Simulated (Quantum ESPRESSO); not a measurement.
# Band gap under strain: 1T-CdCl₂ monolayer

Runs of 1T-CdCl₂ monolayer, by PBE in Quantum ESPRESSO; each point is a run of its own.

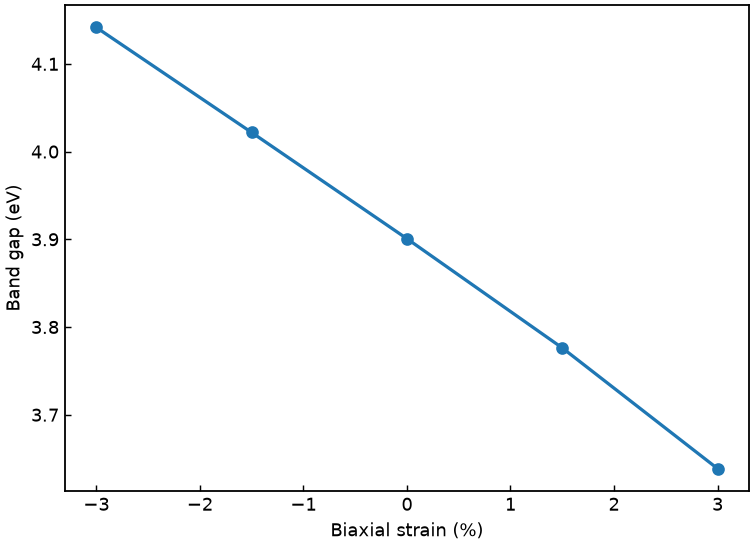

The gap is 3.90 eV in the starting cell, from which the strain counts, 4.14 eV at −3 % and 3.64 eV at +3 %. The gaps are taken between the mesh's k-points, so a finer mesh can make them a little smaller.

```
Biaxial strain (%)  Band gap (eV)
                −3           4.14
              −1.5           4.02
                 0           3.90
               1.5           3.78
                 3           3.64
```

Unless a measurement is named, the values are calculated.

Cost of the run (Quantum ESPRESSO, whole script of 5 runs, PBE, CdCl2, k-mesh 12×12×1, cutoff 60 Ry): 6.8 min of wall time on 2 MPI ranks of AMD EPYC 9R45 (Zen 5), shared host.

[This study's Quantum ESPRESSO runs used version 7.5.]
